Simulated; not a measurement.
A series of calculations on Si$_{2}$NH$_{7}$S

Part 1: Relaxation

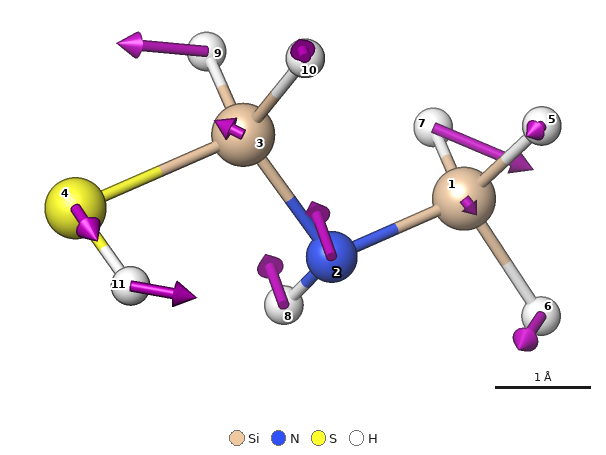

This is a relaxation of Si₂NH₇S. The starting structure is drawn; purple arrows show the displacements, at their true length. The two geometries are superimposed by the best rigid fit.

Style: ball-and-stick. Shown at a tilt.

The run was meant to prepare an end point of a later path (hydrogen shift) calculation, from a guessed geometry; whether the relaxed structure still is that end point isn't judged here.

Computed with RKS r2SCAN-D4/def2-SVP.

Input
```yaml
crystal:
  periodic: [false, false, false]
  atoms:
    - { symbol: Si, position_ang: [-0.0546, 1.4119, -0.8541] }
    - { symbol: "N", position_ang: [-0.6947, 0.0132, -0.207] }
    - { symbol: Si, position_ang: [0.525, -0.7744, 0.594] }
    - { symbol: S, position_ang: [-0.2992, -2.48, 1.4585] }
    - { symbol: H, position_ang: [0.9871, 1.1674, -1.8463] }
    - { symbol: H, position_ang: [-1.2388, 2.1204, -1.5558] }
    - { symbol: H, position_ang: [0.3754, 2.3414, 0.2367] }
    - { symbol: H, position_ang: [-1.3915, 0.2438, 0.4488] }
    - { symbol: H, position_ang: [1.0786, 0.0965, 1.7402] }
    - { symbol: H, position_ang: [1.6082, -1.2072, -0.318] }
    - { symbol: H, position_ang: [-0.8301, -2.9901, 0.3237] }
basis:
  gaussian: { orbitals: def2-SVP }
hamiltonian:
  xc: r2scan
  dispersion: d4
relax:
  f_tol: 0.02
  max_steps: 50
output:
  orbitals: {}
```

Command:
```bash
dft run input.yaml --threads 2 --pin off --max-ram 3072MiB --backend cpu --events-out ev --progress --plain --runs-dir out
```

**What happened in the run?**

Over 18 accepted moves (19 points after the start) the energy falls by 87.2 kJ/mol. The largest force component goes from 3.6 to 0.019 eV/Å. The line search rejected the trial step at point 5 of the run, counted from 0. H7 moves most after the best rigid fit: 1.15 Å. By element the largest moves are H 1.15 Å, N 0.93 Å, S 0.58 Å, Si 0.35 Å. Near-neighbour distances that change, for instance: Si1–Si3 2.686 → 3.151 Å, N2–Si3 1.658 → 1.736 Å, Si1–N2 1.669 → 1.747 Å, Si3–S4 2.082 → 2.157 Å. Among the angles between lasting bonds that change: Si1–N2–Si3 107.7° → 129.5°, N2–Si3–S4 107.4° → 114.3°, Si3–N2–H8 108.1° → 114.8°. Cost: 34 s on 2 threads of Intel(R) Xeon(R) 6975P-C (Granite Rapids) (shared host), peak memory 0.18 GiB.

Part 2: Relaxation

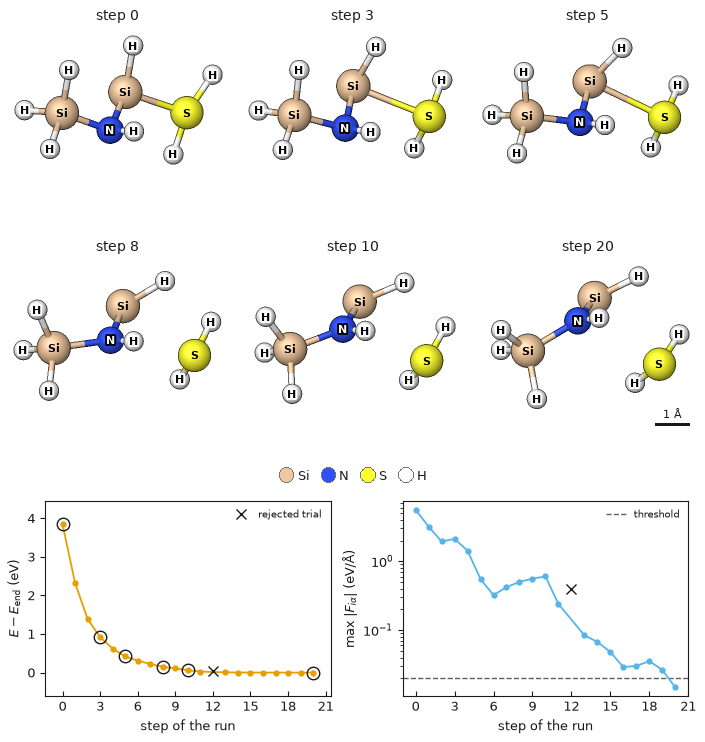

Frames of a relaxation of Si₂NH₇S, marked on the history of the run. A ball-and-stick model, seen from a free direction.

The run was meant to prepare an end point of a later path (hydrogen shift) calculation, from a guessed geometry; whether the relaxed structure still is that end point isn't judged here.

Theory: RKS r2SCAN-D4/def2-SVP. (no spin polarisation; force threshold 0.02 eV/Å; at most 50 steps)

Question: What happens along the run?

Answer: An H atom moves most after the best rigid fit: 1.49 Å. Largest moves by element: H 1.49 Å, N 1.29 Å, Si 0.75 Å, S 0.62 Å. Near-neighbour distances that change, for instance: S–Si 2.082 → 2.846 Å, Si–Si 2.686 → 3.124 Å, N–Si 1.658 → 1.760 Å, N–Si 1.669 → 1.748 Å. Bonds break: S–Si (2.08 → 2.85 Å). Bond angles that change, for instance: H–S–H 148.8° → 92.3°, Si–N–Si 107.7° → 125.9°, N–Si–H 110.8° → 95.7°. After 19 accepted moves (20 points after the start) the energy has fallen by 3.838 eV. The largest force component goes from 5.6 to 0.015 eV/Å. The line search rejected the trial step at point 12 of the run, counted from 0. The run took 36 s on 2 threads of Intel(R) Xeon(R) 6975P-C (Granite Rapids) (shared host), peak memory 0.23 GiB. From step 0 to 3: the S atom moves most (0.48 Å), energy −2.921 eV. From step 3 to 5: H atoms move most (0.33 Å), energy −0.497 eV. From step 5 to 8: H atoms move most (0.55 Å), energy −0.270 eV. From step 8 to 10: the N atom moves most (0.35 Å), energy −0.090 eV. From step 10 to 20: an H atom moves most (0.51 Å), energy −0.061 eV.

```json
{"step": "0", "E − E(0), eV": "0.0000", "largest force component, eV/Å": "5.6088", "note": ""}
{"step": "1", "E − E(0), eV": "-1.5164", "largest force component, eV/Å": "3.1827", "note": ""}
{"step": "2", "E − E(0), eV": "-2.4505", "largest force component, eV/Å": "1.9365", "note": ""}
{"step": "3", "E − E(0), eV": "-2.9213", "largest force component, eV/Å": "2.1082", "note": ""}
{"step": "4", "E − E(0), eV": "-3.2163", "largest force component, eV/Å": "1.4256", "note": ""}
{"step": "5", "E − E(0), eV": "-3.4179", "largest force component, eV/Å": "0.5496", "note": ""}
{"step": "6", "E − E(0), eV": "-3.5281", "largest force component, eV/Å": "0.3222", "note": ""}
{"step": "7", "E − E(0), eV": "-3.6137", "largest force component, eV/Å": "0.4217", "note": ""}
{"step": "8", "E − E(0), eV": "-3.6881", "largest force component, eV/Å": "0.5014", "note": ""}
{"step": "9", "E − E(0), eV": "-3.7274", "largest force component, eV/Å": "0.5606", "note": ""}
{"step": "10", "E − E(0), eV": "-3.7776", "largest force component, eV/Å": "0.6008", "note": ""}
{"step": "11", "E − E(0), eV": "-3.8118", "largest force component, eV/Å": "0.2398", "note": ""}
{"step": "12", "E − E(0), eV": "-3.8057", "largest force component, eV/Å": "0.3973", "note": "rejected"}
{"step": "13", "E − E(0), eV": "-3.8310", "largest force component, eV/Å": "0.0843", "note": ""}
{"step": "14", "E − E(0), eV": "-3.8353", "largest force component, eV/Å": "0.0676", "note": ""}
{"step": "15", "E − E(0), eV": "-3.8363", "largest force component, eV/Å": "0.0482", "note": ""}
{"step": "16", "E − E(0), eV": "-3.8376", "largest force component, eV/Å": "0.0291", "note": ""}
{"step": "17", "E − E(0), eV": "-3.8379", "largest force component, eV/Å": "0.0303", "note": ""}
{"step": "18", "E − E(0), eV": "-3.8380", "largest force component, eV/Å": "0.0355", "note": ""}
{"step": "19", "E − E(0), eV": "-3.8382", "largest force component, eV/Å": "0.0266", "note": ""}
{"step": "20", "E − E(0), eV": "-3.8383", "largest force component, eV/Å": "0.0147", "note": ""}
```

Part 3: Path

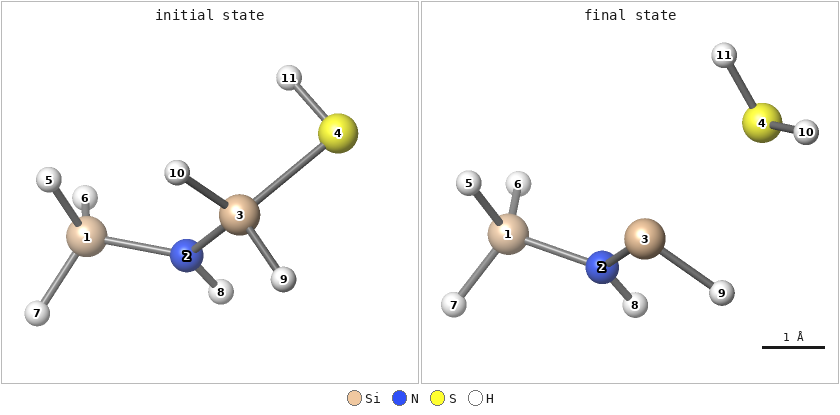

The two relaxed end points of a path for Si$_{2}$NH$_{7}$S. A ball-and-stick model, seen at a tilt.

These are results of RKS r2SCAN-D4/def2-SVP, not measurements.

Set-up: 7 movable images; climbing image; force threshold 0.05 eV/Å; iteration limit 60.

Start:
```xyz
11

Si   -0.2082    1.4786   -0.9957
N    -0.2895    0.5173    0.4603
Si    0.6221   -0.8914    0.9072
S    -0.5287   -2.7148    0.9597
H     0.8939    0.9204   -1.8297
H    -1.4881    1.4284   -1.7706
H     0.0731    2.9172   -0.6971
H    -1.0393    0.7643    1.1072
H     1.1248   -0.8037    2.3076
H     1.7418   -0.9821   -0.0704
H    -0.8366   -2.6914   -0.3578
```

End:
```xyz
11

Si   -0.3502    1.7777   -1.0477
N    -0.0165    0.9090    0.4318
Si    1.2325   -0.3116    0.6527
S    -0.3898   -2.6470    0.5451
H     0.6841    1.3706   -2.0418
H    -1.7089    1.4579   -1.5959
H    -0.3011    3.2599   -0.8425
H    -0.6342    1.1194    1.2161
H     0.9515   -0.5501    2.1503
H     0.5541   -3.3517    1.2086
H     0.0439   -3.0910   -0.6560
```

What barrier does the band find between them, and by what path?

Answer. Forward barrier 242.2 kJ/mol, backward barrier 33.0 kJ/mol, with image 5 at the top; the reaction energy is +209.2 kJ/mol. Breaking: Si3–H10 (1.49 → 1.64 at the top → 3.16 Å), Si3–S4 (2.16 → 2.64 at the top → 2.85 Å). Forming: S4–H10 (3.04 → 1.67 at the top → 1.35 Å). The band converged in 24 iterations, with a climbing image at the top.

Energies of the converged images:

```tsv
image	path (Å)	E (kJ/mol)
0	0.00	0.0
1	0.56	0.1
2	1.12	0.1
3	1.69	17.2
4	2.25	144.2
5	2.81	242.2
6	3.86	215.6
7	4.91	210.3
8	5.96	209.2
```

The geometry at the top of the path:

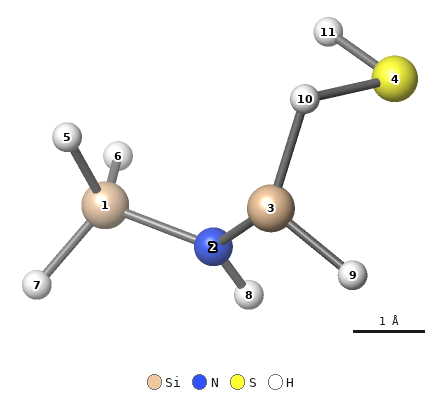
